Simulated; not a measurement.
# A Ga vacancy in wurtzite GaN, 95 atoms, charge −3

Aim: the barrier for an atom's jump, from a relaxed start and a climbing-image band; single points by other levels frame it (PBEsol and HSE06).

Program: an electronic-structure code, PAW, plane waves. These are calculated values, not measurements.

## (1) The starting cell

95 atoms (47 Ga, 48 N); a = 9.548 Å, b = 11.025 Å, c = 10.371 Å, α = 90.00°, β = 90.00°, γ = 90.00°. All atoms were shaken off their sites by about 0.02 Å along each axis; atoms next to an added one may be pushed further to make room. Defect site 1: (0.500, 0.417, 0.500).

Plan of the steps: (2) PBEsol relaxation at the single k point (¼, ¼, ¼), on 1 × NVIDIA H100 80GB HBM3 with 4 threads of AMD EPYC 7R13; (3) HSE06 single point at the single k point (¼, ¼, ¼), on 1 × NVIDIA H100 80GB HBM3 with 4 threads of AMD EPYC 7R13; (4) PBEsol band at the single k point (¼, ¼, ¼), on 1 × NVIDIA H100 80GB HBM3 with 4 threads of AMD EPYC 7R13; (5) HSE06 single point at the single k point (¼, ¼, ¼), on 1 × NVIDIA H100 80GB HBM3 with 4 threads of AMD EPYC 7R13.

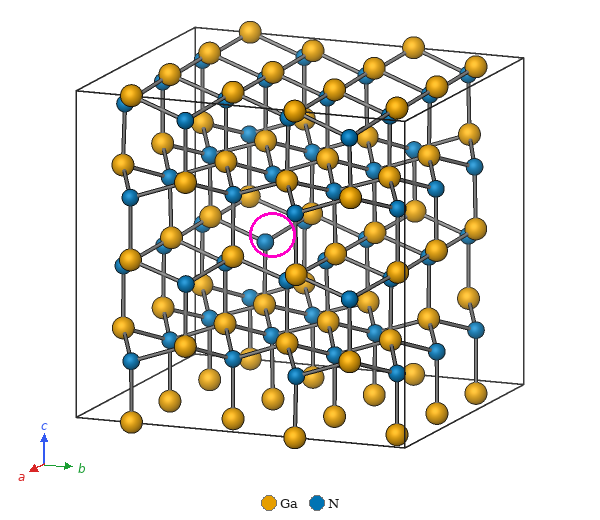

The starting cell, seen slightly off an axis (gallium amber, nitrogen blue). Rings mark the defect. Atoms on faces are repeated.

## (2) Relaxing the atoms with PBEsol

Input file in.yaml:

```yaml
crystal:
  lattice:
    - [9.548238, 0.000000, 0.000000]
    - [0.000000, 11.025355, 0.000000]
    - [0.000000, 0.000000, 10.371236]
  atoms:
    - { symbol: Ga, position: [0.168308, 0.081492, 0.251718] }
    - { symbol: Ga, position: [0.167710, 0.082791, 0.748315] }
    - { symbol: Ga, position: [0.002862, 0.332798, 0.249266] }
    - { symbol: Ga, position: [0.000112, 0.332379, 0.750449] }
    - { symbol: Ga, position: [0.498978, 0.083274, 0.246152] }
    - { symbol: Ga, position: [0.498376, 0.081562, 0.748812] }
    - { symbol: Ga, position: [0.334822, 0.332270, 0.247765] }
    - { symbol: Ga, position: [0.333709, 0.335122, 0.748644] }
    - { symbol: Ga, position: [0.166726, 0.586750, 0.246570] }
    - { symbol: Ga, position: [0.166896, 0.583913, 0.751780] }
    - { symbol: Ga, position: [0.999136, 0.831745, 0.248056] }
    - { symbol: Ga, position: [0.000481, 0.835057, 0.750784] }
    - { symbol: Ga, position: [0.834055, 0.083151, 0.249689] }
    - { symbol: Ga, position: [0.837286, 0.083147, 0.749230] }
    - { symbol: Ga, position: [0.664742, 0.331733, 0.253055] }
    - { symbol: Ga, position: [0.664094, 0.333623, 0.749526] }
    - { symbol: Ga, position: [0.496636, 0.584719, 0.249788] }
    - { symbol: Ga, position: [0.502687, 0.584644, 0.749792] }
    - { symbol: Ga, position: [0.334621, 0.831791, 0.250558] }
    - { symbol: Ga, position: [0.334747, 0.832392, 0.750502] }
    - { symbol: Ga, position: [0.834061, 0.581355, 0.249124] }
    - { symbol: Ga, position: [0.839079, 0.582435, 0.747149] }
    - { symbol: Ga, position: [0.665279, 0.834888, 0.250366] }
    - { symbol: Ga, position: [0.667304, 0.832682, 0.749396] }
    - { symbol: Ga, position: [0.001675, 0.165529, 0.498123] }
    - { symbol: Ga, position: [0.998498, 0.167437, 0.000518] }
    - { symbol: Ga, position: [0.332870, 0.167724, 0.501106] }
    - { symbol: Ga, position: [0.330876, 0.164058, 0.000834] }
    - { symbol: Ga, position: [0.168074, 0.415438, 0.501336] }
    - { symbol: Ga, position: [0.165937, 0.418664, 0.000021] }
    - { symbol: Ga, position: [0.001103, 0.669696, 0.500089] }
    - { symbol: Ga, position: [0.002252, 0.665779, 0.000558] }
    - { symbol: Ga, position: [0.664837, 0.168545, 0.500927] }
    - { symbol: Ga, position: [0.664801, 0.163764, 0.000046] }
    - { symbol: Ga, position: [0.500472, 0.417746, 0.998569] }
    - { symbol: Ga, position: [0.330706, 0.666884, 0.498077] }
    - { symbol: Ga, position: [0.331291, 0.664926, 0.001312] }
    - { symbol: Ga, position: [0.168235, 0.914827, 0.501303] }
    - { symbol: Ga, position: [0.166514, 0.914841, 0.997469] }
    - { symbol: Ga, position: [0.833657, 0.416092, 0.498860] }
    - { symbol: Ga, position: [0.831809, 0.416364, 0.002023] }
    - { symbol: Ga, position: [0.667240, 0.668856, 0.498798] }
    - { symbol: Ga, position: [0.664949, 0.664878, 0.000121] }
    - { symbol: Ga, position: [0.500875, 0.915565, 0.499920] }
    - { symbol: Ga, position: [0.498289, 0.916001, 0.000463] }
    - { symbol: Ga, position: [0.832500, 0.917533, 0.497595] }
    - { symbol: Ga, position: [0.832535, 0.915306, 0.000345] }
    - { symbol: N, position: [0.001762, 0.168036, 0.188182] }
    - { symbol: N, position: [0.001561, 0.165229, 0.688666] }
    - { symbol: N, position: [0.336627, 0.166033, 0.189845] }
    - { symbol: N, position: [0.333807, 0.165445, 0.689621] }
    - { symbol: N, position: [0.164035, 0.417416, 0.189043] }
    - { symbol: N, position: [0.166086, 0.417106, 0.688315] }
    - { symbol: N, position: [0.993761, 0.667151, 0.187398] }
    - { symbol: N, position: [0.004005, 0.667859, 0.688053] }
    - { symbol: N, position: [0.667656, 0.165362, 0.187140] }
    - { symbol: N, position: [0.667490, 0.164164, 0.685435] }
    - { symbol: N, position: [0.505079, 0.415913, 0.193390] }
    - { symbol: N, position: [0.501299, 0.418378, 0.686685] }
    - { symbol: N, position: [0.332209, 0.668248, 0.191296] }
    - { symbol: N, position: [0.335569, 0.665859, 0.688739] }
    - { symbol: N, position: [0.166519, 0.914801, 0.190946] }
    - { symbol: N, position: [0.167533, 0.910923, 0.690883] }
    - { symbol: N, position: [0.835562, 0.417555, 0.186138] }
    - { symbol: N, position: [0.829259, 0.416296, 0.687876] }
    - { symbol: N, position: [0.667635, 0.666538, 0.188710] }
    - { symbol: N, position: [0.665736, 0.663615, 0.689624] }
    - { symbol: N, position: [0.497542, 0.915430, 0.189260] }
    - { symbol: N, position: [0.501122, 0.913674, 0.688477] }
    - { symbol: N, position: [0.834882, 0.916324, 0.188342] }
    - { symbol: N, position: [0.831529, 0.917343, 0.692225] }
    - { symbol: N, position: [0.166278, 0.082822, 0.438082] }
    - { symbol: N, position: [0.167797, 0.083496, 0.940170] }
    - { symbol: N, position: [0.997074, 0.332651, 0.438903] }
    - { symbol: N, position: [0.999334, 0.331760, 0.939597] }
    - { symbol: N, position: [0.503728, 0.087822, 0.437816] }
    - { symbol: N, position: [0.498814, 0.082050, 0.938315] }
    - { symbol: N, position: [0.333901, 0.334729, 0.438717] }
    - { symbol: N, position: [0.334568, 0.336351, 0.938472] }
    - { symbol: N, position: [0.164319, 0.581419, 0.438181] }
    - { symbol: N, position: [0.166359, 0.580592, 0.938237] }
    - { symbol: N, position: [0.998471, 0.831140, 0.439317] }
    - { symbol: N, position: [0.001694, 0.831544, 0.934195] }
    - { symbol: N, position: [0.829782, 0.081858, 0.439401] }
    - { symbol: N, position: [0.832589, 0.087908, 0.936660] }
    - { symbol: N, position: [0.668489, 0.333690, 0.440389] }
    - { symbol: N, position: [0.665937, 0.335247, 0.939506] }
    - { symbol: N, position: [0.498919, 0.579083, 0.437037] }
    - { symbol: N, position: [0.500483, 0.583654, 0.936323] }
    - { symbol: N, position: [0.332865, 0.832109, 0.440099] }
    - { symbol: N, position: [0.335173, 0.835526, 0.937276] }
    - { symbol: N, position: [0.833822, 0.581653, 0.441157] }
    - { symbol: N, position: [0.835559, 0.586226, 0.940238] }
    - { symbol: N, position: [0.666615, 0.838014, 0.438969] }
    - { symbol: N, position: [0.666863, 0.833722, 0.936886] }
  symmetry: { detect: false }
kpoints:
  mp_grid: { grid: [1, 1, 1], shift: [0.25, 0.25, 0.25] }
hamiltonian:
  xc: pbesol
total_charge: -3
scf:
  occupations: { method: fermi_dirac, width: 0.01 }
relax:
  f_tol: 0.03
  max_steps: 80
  escape_saddle: false
  adjacent_minimum: "off"
output:
  forces: true
  eigenvalues: true
  populations: true
  charged_corrections: { epsilon: 9.5 }
```

Started as:

```
$ dft run in.yaml --threads 4 --pin off --max-ram 42750MiB --runs-dir r --events-out ev --progress --plain --backend cuda --devices 0, --max-vram 37GiB
```

Standard output:

```text
Pseudopotentials: kind: paw
Functional definition: PBEsol
  exchange = pbesol_x
  correlation = pbesol_c
Crystal: 95 atoms, lattice volume = 1091.808 Å³
Basis set: ecut = 420 eV, 21341 PW (Γ), exchange–correlation on 128×150×144 points (8 copies of the dense FFT grid, shifted against one another)
Bands: 522, of which v1, the nominal top of the filled ones, is band 427 counted from 1 (426 counted from 0)
Symmetry: 1 space group operations
k-points: 1
Non-local potential: Ga, projectors of the file, l = 0: 2, l = 1: 2, l = 2: 3, l = 3: 1
Non-local potential: N, projectors of the file, l = 0: 2, l = 1: 2, l = 2: 1
PAW form: soft (Blöchl's): semilocal exchange-correlation on the pseudo side does not see the compensation charge
PAW frozen core: Ga, regenerated for the run's functional, and the local potential with it (the file was generated under x = pbe(κ = 0.804, μ = 0.2195149727645171), c = pbe(β = 0.06672455060314922))
PAW frozen core: N, regenerated for the run's functional, and the local potential with it (the file was generated under x = pbe(κ = 0.804, μ = 0.2195149727645171), c = pbe(β = 0.06672455060314922))
PAW one-centre angular grid: Ga, 590 points (default); XC on 64 Gauss nodes
PAW one-centre angular grid: N, 110 points (default); XC on 64 Gauss nodes
Initial density: superposition of atomic densities (neutral atoms scaled as one to the charged cell's electrons: chi_scale 0, normalization atom), corrected by the library's trained network
Initial wavefunctions: pseudopotential atomic-orbital guess
Functional: x = pbesol(κ = 0.804, μ = 0.12345679012345678), c = pbesol(β = 0.046)
SCF iter   1: F=—  HF=-194115.496460 eV  |F-HF|=—  |Δ(HF+E_count)|=         —  Δρ=2.55e-2  dr2=6.89e0  ethr=1.77e-3  ⟨swp⟩=6.0  Hψ=1928  notcnv=0
preconditioner: auto → Resta (q_TF=auto, 2.619 Å⁻¹)  ε∞=5.1  [insulator: Δε(μ)=2.132 eV  Ē_g=16.124 eV  σ=0.010 eV  W_gap=1.00  n_scr=330 (ndim 8)  ℏωp=32.8 eV  f_vac=0.011  D(μ)=0.00/eV (n_scr^D=0)  ε∞_Penn≈5.1]
SCF iter   2: F=—  HF=-194113.675125 eV  |F-HF|=—  |Δ(HF+E_count)|=    1.82e0  Δρ=8.64e-3  dr2=7.45e-1  ethr=8.06e-4  ⟨swp⟩=3.0  Hψ=1031  notcnv=0  defer=88
SCF iter   3: F=—  HF=-194113.408844 eV  |F-HF|=—  |Δ(HF+E_count)|=   2.66e-1  Δρ=3.71e-3  dr2=2.77e-1  ethr=8.73e-5  ⟨swp⟩=2.0  Hψ=939  notcnv=0  defer=88
SCF iter   4: F=—  HF=-194113.343440 eV  |F-HF|=—  |Δ(HF+E_count)|=   6.54e-2  Δρ=1.46e-3  dr2=2.78e-2  ethr=3.24e-5  ⟨swp⟩=2.0  Hψ=755  notcnv=0  defer=88
SCF iter   5: F=—  HF=-194113.342787 eV  |F-HF|=—  |Δ(HF+E_count)|=   6.53e-4  Δρ=8.13e-4  dr2=6.50e-3  ethr=3.25e-6  ⟨swp⟩=2.0  Hψ=915  notcnv=0  defer=88
SCF iter   6: F=—  HF=-194113.345274 eV  |F-HF|=—  |Δ(HF+E_count)|=   2.49e-3  Δρ=3.50e-4  dr2=1.40e-3  ethr=7.61e-7  ⟨swp⟩=2.0  Hψ=832  notcnv=0  defer=88
SCF iter   7: F=—  HF=-194113.344797 eV  |F-HF|=—  |Δ(HF+E_count)|=   4.77e-4  Δρ=8.96e-5  dr2=1.07e-4  ethr=1.64e-7  ⟨swp⟩=2.0  Hψ=857  notcnv=0  defer=88
SCF iter   8: F=-194113.344882 eV  HF=-194113.344888 eV  |F-HF|=5.75e-6  |Δ(HF+E_count)|=   9.11e-5  Δρ=3.77e-5  dr2=1.66e-5  ethr=2.63e-9  ⟨swp⟩=10.0  Hψ=2591  notcnv=0
SCF 1 converged in 8 iterations: F = -194113.344882 eV  dr2 = 1.66e-5
relax step   1: F+E_penalty+E_count = -194113.34488243 eV  Δ(F+E_penalty+E_count) = +0.000e0 eV  max|allowed force component| = 2.390e0 eV/Å  Δτ_max = 0.0000 Å  (8 SCF iters, dr2 threshold 2.25e-5 eV, accepted)
[... 11 lines left out ...]
relax step   2: F+E_penalty+E_count = -194115.36969239 eV  Δ(F+E_penalty+E_count) = -2.025e0 eV  max|allowed force component| = 1.196e0 eV/Å  Δτ_max = 0.1056 Å  (6 SCF iters, dr2 threshold 1.00e-4 eV, accepted)
[... 3 lines left out ...]
relax step   3: F+E_penalty+E_count = -194115.95773470 eV  Δ(F+E_penalty+E_count) = -5.880e-1 eV  max|allowed force component| = 1.442e-1 eV/Å  Δτ_max = 0.2000 Å  (6 SCF iters, dr2 threshold 8.95e-5 eV, accepted)
[... 9 lines left out ...]
relax step   4: F+E_penalty+E_count = -194115.97213956 eV  Δ(F+E_penalty+E_count) = -1.440e-2 eV  max|allowed force component| = 9.831e-2 eV/Å  Δτ_max = 0.0759 Å  (7 SCF iters, dr2 threshold 1.30e-6 eV, accepted)
[... 9 lines left out ...]
relax step   5: F+E_penalty+E_count = -194115.98117005 eV  Δ(F+E_penalty+E_count) = -9.030e-3 eV  max|allowed force component| = 9.440e-3 eV/Å  Δτ_max = 0.0309 Å  (7 SCF iters, accepted)
SCF converged after 7 iterations
Free energy (F): -194115.981170 eV
Harris-Foulkes:  -194115.981170 eV  (|F-HF|=8.92e-8)
Internal energy: -194115.981170 eV  (E = F + TS)
E sigma→0 (E₀):  -194115.981170 eV
Fermi energy:    11.314945 eV
--- Per-component energies (eV) ---
  E_band       = -497.940184
  E_kinetic    = 11770.609418
  E_local      = -93548.267020  (includes V_loc(G=0)·N_el)
  E_nonlocal   = 22403.610206
  E_hartree    = 42921.223785
  E_xc         = -6092.324994
  E_vxc        = -6407.812747  (∫ρ·V_xc dr)
  E_paw        = -97692.151027  (= ΣΔE_a)
  E_vpaw       = -20558.535714  (= ΣTr[D̂ρ^β])
  E_aug_tail   = 0.002129  (compensation charges beyond the density's cutoff)
  E_ewald      = -73920.592368
  E_core_change = 41.908701  (= ΣΔE_core)
  E_smearing   = -0.000000  (= −TS)
  E_closure    = -0.000000  (closes the sum)
  E_deformation_potential = -53.393108  (in the stress; not in F)
  Σ components = -194115.981170   (vs F -194115.981170, Δ=0.00e0)
--- Forces (eV/Å), atoms counted from 1 ---
  atom   1  Ga     0.00128999     0.00048026     0.00165224
  atom   2  Ga    -0.00003808     0.00165358    -0.00142281
[... 5 atoms left out ...]
  atom   8  Ga    -0.00012116     0.00258032    -0.00691126
[... 6 atoms left out ...]
  atom  15  Ga    -0.00039592    -0.00248970     0.00400300
  atom  16  Ga     0.00078177    -0.00000765    -0.00360137
  atom  17  Ga    -0.00096479    -0.00694548     0.00637912
[... 8 atoms left out ...]
  atom  26  Ga    -0.00124010     0.00281479    -0.00923250
[... 2 atoms left out ...]
  atom  29  Ga    -0.00324253    -0.00552040    -0.00101130
[... 1 atom left out ...]
  atom  31  Ga    -0.00096854    -0.00875934    -0.00708592
[... 1 atom left out ...]
  atom  33  Ga     0.00356564     0.00492383    -0.00004214
[... 7 atoms left out ...]
  atom  41  Ga    -0.00611997     0.00385530    -0.00289875
[... 7 atoms left out ...]
  atom  49  N     -0.00243156    -0.00735557    -0.00012279
[... 9 atoms left out ...]
  atom  59  N     -0.00254153    -0.00016198     0.00819302
[... 18 atoms left out ...]
  atom  78  N      0.00273070    -0.00449376     0.00428833
[... 3 atoms left out ...]
  atom  82  N     -0.00073699     0.00867175     0.00138629
[... 3 atoms left out ...]
  atom  86  N     -0.00189315    -0.00175557     0.00172301
[... 1 atom left out ...]
  atom  88  N      0.00097027     0.00072525    -0.00943939
[... 7 atoms left out ...]
  max |Σ_I F_I| component: 3.50e-5 eV/Å
--- Charged-cell corrections in eV (Makov–Payne, q = -3.000 e, ε = 9.500) ---
  F (periodic)     = -194115.981170  (uncorrected; the corrections below are reported, never added to it)
  E_corr1          = +1.869470  (monopole, q²α_M/2εL)
  F Makov-Payne    = -194114.111700  (F + E_corr1; no measured alignment; for a localised charge, not one spread in a band: unchecked)
--- Band table (eV) ---
  k-point 0: bands = [... 415 lower levels ..., "8.6428", "8.7509", "8.7806", "8.8379", "8.8647", "8.9108", "9.0957", "9.1669", "9.3584", "10.0693", "10.1615", "10.3667", "12.2632", "13.3052", "13.4820", "13.4995", "13.5370", "13.6980", "13.8056", "13.9399", "14.0300", "14.0474", "14.0585", "14.0901", ... 83 higher levels ...]
--- Relaxed structure (5 steps of the walk, 5 accepted, 0 SCFs on fresh bases) ---
  F+E_penalty+E_count = -194115.98117005 eV   max|allowed force component| = 9.440e-3 eV/Å
  atoms:
    - { symbol: Ga, position: [0.16768999716409735, 0.08445442722895934, 0.2524660504633832] }
    - { symbol: Ga, position: [0.16698782689293118, 0.0839596944430874, 0.749431140694776] }
[... 5 atoms left out ...]
    - { symbol: Ga, position: [0.3371280424863965, 0.3348600333507426, 0.7465064682736532] }
[... 6 atoms left out ...]
    - { symbol: Ga, position: [0.6647584191692731, 0.3340424695315016, 0.2545347658891972] }
    - { symbol: Ga, position: [0.6630183694994777, 0.3348444127071995, 0.7463518022895771] }
[... 12 atoms left out ...]
    - { symbol: Ga, position: [0.17314844024903656, 0.4148277636106137, 0.4984624539064261] }
[... 3 atoms left out ...]
    - { symbol: Ga, position: [0.6656267936196993, 0.17074811697027079, 0.4982270667692243] }
[... 25 atoms left out ...]
    - { symbol: N, position: [0.5000967731324432, 0.41638205132358674, 0.7044892018565083] }
[... 18 atoms left out ...]
    - { symbol: N, position: [0.3211510995583372, 0.32592020188578674, 0.4326320704953232] }
[... 7 atoms left out ...]
    - { symbol: N, position: [0.6790705662511078, 0.3258639875317677, 0.4325839183918944] }
[... 1 atom left out ...]
    - { symbol: N, position: [0.5000717514739127, 0.5987053710940441, 0.43213366629899974] }
[... 7 atoms left out; the next input holds them all, rounded ...]
--- Löwdin populations: 95 sites ---
  site symbol       q [e]
     0     Ga     12.2740
     1     Ga     12.2766
[... 5 atoms left out ...]
     7     Ga     12.2736
[... 6 atoms left out ...]
    14     Ga     12.2782
    15     Ga     12.2740
[... 12 atoms left out ...]
    28     Ga     12.2750
[... 3 atoms left out ...]
    32     Ga     12.2751
[... 25 atoms left out ...]
    58      N      5.7577
[... 18 atoms left out ...]
    77      N      5.7577
[... 7 atoms left out ...]
    85      N      5.7597
[... 1 atom left out ...]
    87      N      5.7598
[... 7 atoms left out ...]
  spilling = 0.002256 (of n_electrons = 854.000000)
```

Run time: 14 s. Hardware: 1 × NVIDIA H100 80GB HBM3 with 4 threads of AMD EPYC 7R13, shared host; peak host memory 1.6 GiB.

Step by step:

```tsv
accepted step	energy change (eV)	largest force component (eV/Å)	SCF cycles
1	0.000	2.390	8
2	-2.025	1.196	6
3	-2.613	0.144	6
4	-2.627	0.098	7
5	-2.636	0.009	7
```

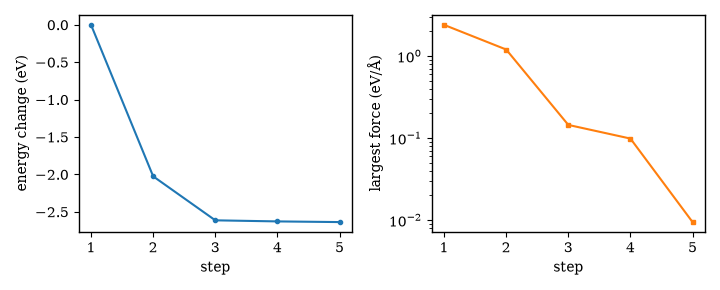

Energy and largest force component along the relaxation.

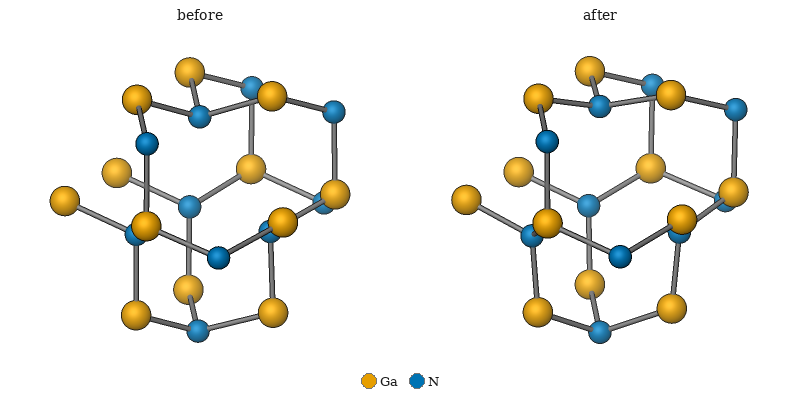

Close-up of the defect before (left) and after (right) the relaxation.

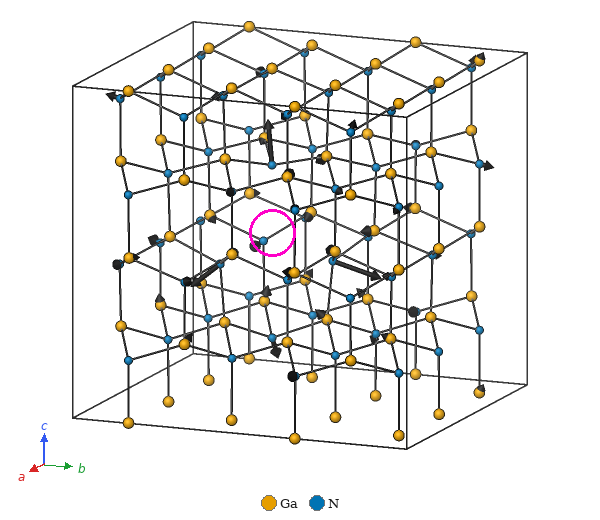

The relaxed cell; black arrows show the larger shifts of the atoms, drawn 8 times longer.

Neighbours of the vacant site, before and after:

```tsv
atom	before (Å)	after (Å)	own shift (Å)
N78	1.932	2.098	0.168
N86	1.951	2.101	0.156
N59	1.938	2.122	0.186
N88	1.906	2.126	0.223
Ga18	3.186	3.121	0.074
Ga29	3.169	3.121	0.057
Ga40	3.186	3.123	0.064
Ga7	3.192	3.126	0.073
```

Top filled level 10.367 eV, lowest empty level 12.263 eV: 1.90 eV apart at the single k point (¼, ¼, ¼). This point lies off Γ, so the spacing can exceed the gap by much.

(Part 1 of 4 ends here.)
